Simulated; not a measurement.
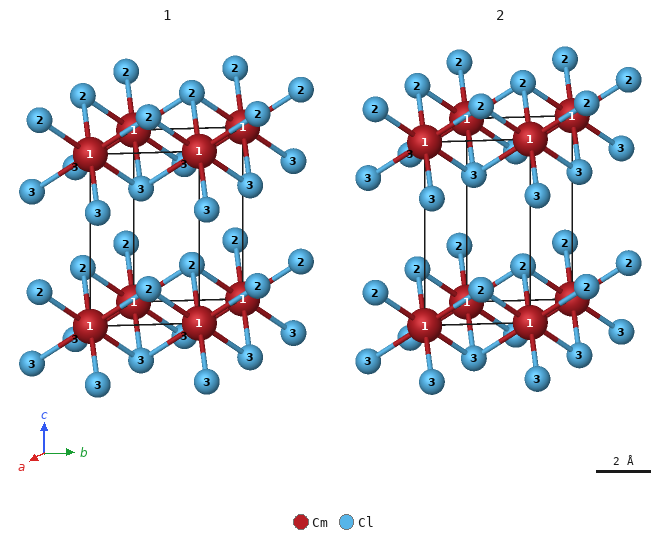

Two geometries of crystalline CmCl$_{2}$ (built on the CdI2 type) (coarse preliminary run), drawn at one scale. One is the start of a relaxation, the other its converged end. Style: ball-and-stick. Shown: the cell of the calculation, slightly off an axis.

All numbers below come from DFT PBE, scalar-relativistic, plane waves, PAW. Set-up: plane-wave cutoff 420 eV; k-point mesh 6 × 6 × 4; occupations gaussian; smearing width 0.05 eV; collinear spin; cell relaxed at fixed volume; force threshold 0.04 eV/Å; at most 40 steps.

Which geometry has the lower energy?

Answer. Structure 2 is the relaxed one. The largest moves relative to the cell, 0.17 Å, are those of Cl2 and Cl3. Cl2 goes along −c. Cm stays in place. The drawn cell changes at constant volume: a = b 4.125 → 3.994 Å (−3.2 %), c 6.654 → 7.096 Å (+6.6 %). Among the contacts that change: Cm1–Cl2 2.913 → 2.814 Å. The space group stays P-3m1 (No. 164). The energy falls by 35.8 meV per atom in 4 accepted moves (5 points after the start). The largest force component goes from 0.59 to 0.011 eV/Å. Pressure: −2.94 GPa at the start and −0.11 GPa at the end. At 1 point the geometry stayed and the basis and grid were re-selected for the new cell (energy shift of less than 0.05 meV per atom at most each time). The run may lie on a higher electronic state than the lowest, so the end point isn't shown to be the ground-state structure. The run took about 30 core-seconds on a shared host.
